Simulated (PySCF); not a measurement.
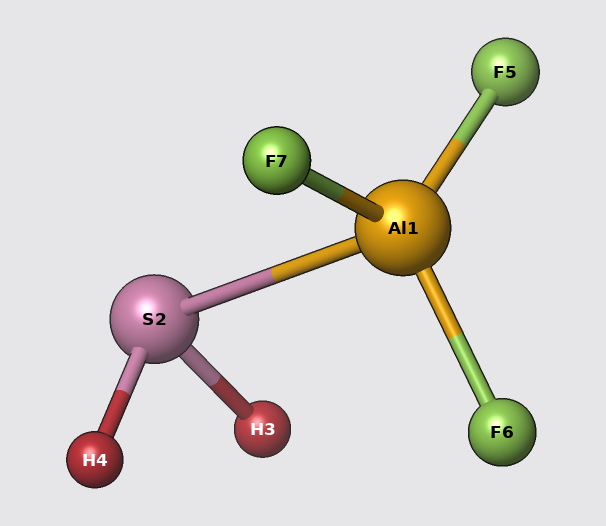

The computed structure is the end point of a PBE0-D3(BJ)/def2-SVP optimisation. No frequency run is at hand to confirm it as a minimum. Properties computed with B3LYP/pcJ-1 indirect spin-spin coupling, non-relativistic, gas phase (PySCF 2.14.0). Isotopes: 27Al, 19F, 1H, 33S.

Give the spin–spin coupling constants of these pairs, with the number of bonds between them: Al1/F7, Al1/F6, Al1/F5, Al1/H3, H3/F5, H4/F7, H4/F5.

| pair | bonds apart | J (Hz) |
| --- | --- | --- |
| Al1, F7 | 1 | −200.1 |
| Al1, F6 | 1 | −200.7 |
| Al1, F5 | 1 | −200.5 |
| Al1, H3 | 2 | −3.5 |
| H3, F5 | 3 | −1.4 |
| H4, F7 | 3 | −0.9 |
| H4, F5 | 3 | 3.1 |

Density functionals are unreliable for couplings to fluorine, so those rows may be far off.

Timing: the B3LYP/pcJ-1 indirect spin-spin coupling run behind this (7 atoms in its input) took 22 s of wall time on one thread (processor not recorded).
